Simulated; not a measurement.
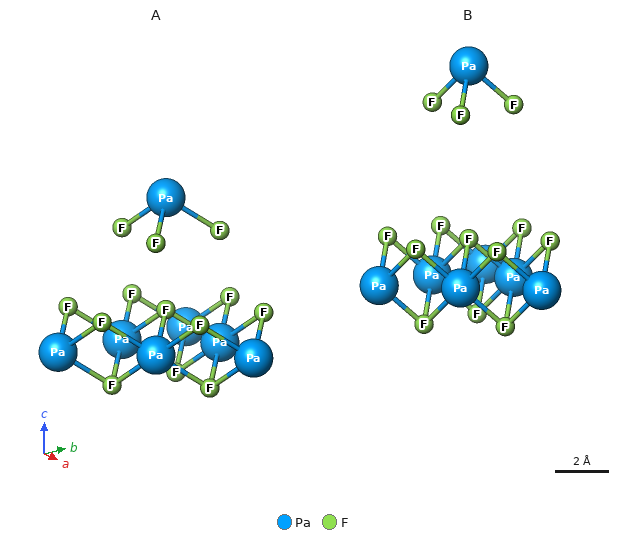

Two geometries of a crystal of PaF$_{2}$ (built on the CdCl2 type) (coarse preliminary run), drawn at one scale. One is the start of a relaxation, the other its converged end. A ball-and-stick model of the atoms within 5.0 Å of the atom that moves most (axes of the conventional cell (3 times the calculation's cell)), seen slightly off an axis. Lengths and directions refer to the drawn axes.

All numbers below come from an electronic-structure code, DFT LDA, scalar-relativistic, plane waves, PAW. Settings: plane-wave cutoff 420 eV; k-point mesh 6 × 6 × 6; occupations gaussian; smearing width 0.05 eV; collinear spin; cell relaxed at fixed volume; force threshold 0.04 eV/Å; at most 40 steps.

> Which geometry has the lower energy?

Structure B is the relaxed one. Over 12 accepted moves (15 points after the start) the energy falls by 1.697 eV per cell of the calculation. The largest force component goes from 0.56 to 0.0011 eV/Å. The pressure goes from −13.01 to −0.26 GPa. At 3 points the geometry stayed and the basis and grid were re-selected for the new cell (energy shift of 0.289 eV per cell of the calculation at most each time). The largest moves relative to the cell, 0.42 Å, are those of F atoms. Pa stays in place. The drawn cell changes at constant volume: a = b 3.756 → 3.122 Å (−16.9 %), c 17.033 → 24.647 Å (+44.7 %). Among the contacts that change: Pa–Pa 3.756 → 3.122 Å, F–Pa 2.573 → 2.402 Å. Bond angles that change, for instance: F–Pa–F 86.3° → 98.9°, Pa–F–Pa 93.7° → 81.1°, F–Pa–F 93.7° → 81.1°. The space group stays R-3m (No. 166). The run may lie on a higher electronic state than the lowest, so the end point isn't shown to be the ground-state structure.

Run time: the LDA fixed-volume relaxation behind this (3 atoms in its input) took 68 s on 4 threads of Arm Neoverse N1. The command was `dft run input.yaml --threads 4 --pin off --max-ram 4096MiB --backend cpu --events-out ev --progress --plain --runs-dir out`. The host was shared, and the program was a development build.
